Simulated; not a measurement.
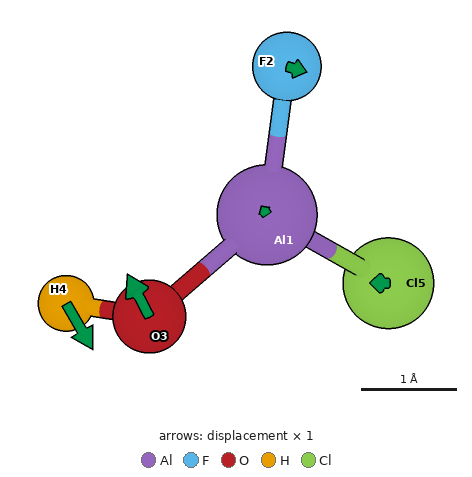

This is a relaxation of AlHOClF. The starting structure is drawn; green arrows show the displacements, at their true length. The two geometries are superimposed by the best rigid fit.

A ball-and-stick model, seen at a tilt.

The run prepares the start of a later molecular dynamics calculation, from a guessed geometry.

All numbers below come from RKS PBE0-D4/def2-mTZVP. Settings: no spin polarisation; force threshold 0.02 eV/Å; at most 40 steps.

Q: Describe the change and its energy.

A: H4 moves most after the best rigid fit: 0.58 Å. Largest moves by element: H 0.58 Å, O 0.54 Å, Cl 0.24 Å, F 0.24 Å, Al 0.12 Å. Near-neighbour distances that change, for instance: Al1–Cl5 2.230 → 2.082 Å, Al1–O3 1.780 → 1.680 Å, Al1–F2 1.690 → 1.637 Å, O3–H4 1.010 → 0.960 Å. Among the angles between lasting bonds that change: Al1–O3–H4 109.5° → 122.7°, O3–Al1–Cl5 120.0° → 123.0°. Among other motions, groups turn about Al1–O3 by about 90°. The energy falls by 0.557 eV in 13 accepted moves (16 points after the start). The largest force component goes from 2.1 to 0.00047 eV/Å. The line search rejected the trial steps at points 10, 11, 15 of the run, counted from 0.

Timing: the PBE0-D4/def2-mTZVP relaxation behind this (5 atoms in its input) took 51 s of wall time on one thread of Arm Neoverse V2, with a peak memory of 0.16 GiB. Launch command: `dft run input.yaml --threads 1 --pin off --max-ram 2048MiB --backend cpu --events-out ev --progress --plain --runs-dir out`. The host was shared with other jobs. The program was a development build.
